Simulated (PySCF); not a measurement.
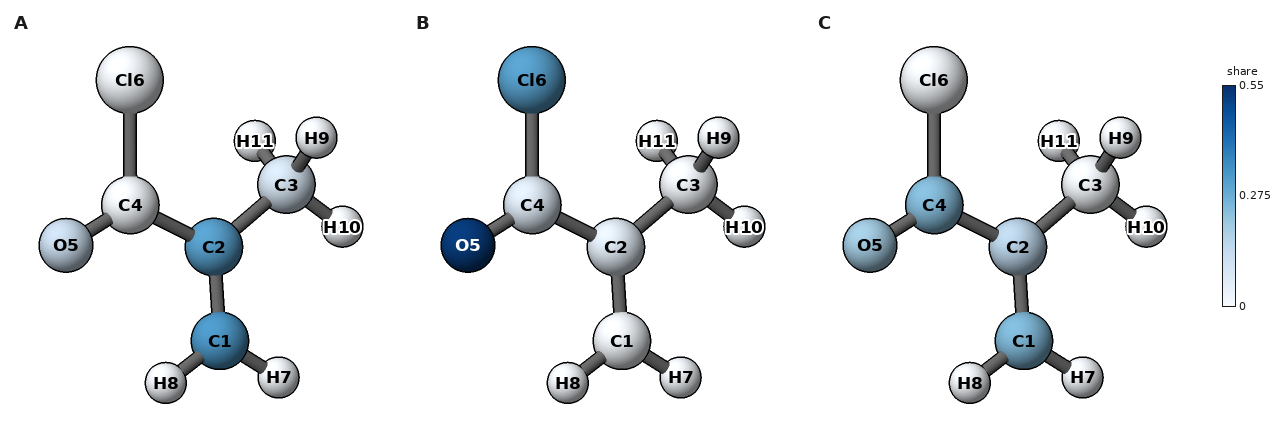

Each panel colours the atoms by their Löwdin share in one orbital (up to four of the largest shares; other atoms are shown as zero). The geometry was computed by an optimisation with GFN2-xTB. No frequency run is at hand to confirm it as a minimum. Method: B3LYP/def2-SVPD (PySCF 2.14.0).

### The panels show the HOMO−1, HOMO, LUMO, in some order. Which is which?

A: HOMO, −8.16 eV; C1 0.32, C2 0.30, O5 0.12, C3 0.08
B: HOMO−1, −8.26 eV; O5 0.52, Cl6 0.30, C4 0.06, C2 0.05
C: LUMO, −2.50 eV; C1 0.24, C4 0.24, O5 0.20, C2 0.15

The TDDFT B3LYP/def2-SVPD run behind this (11 atoms in its input) took 17 s of wall time on one thread of Arm Neoverse V2, with a peak memory of 0.7 GiB. The host was shared with other jobs.
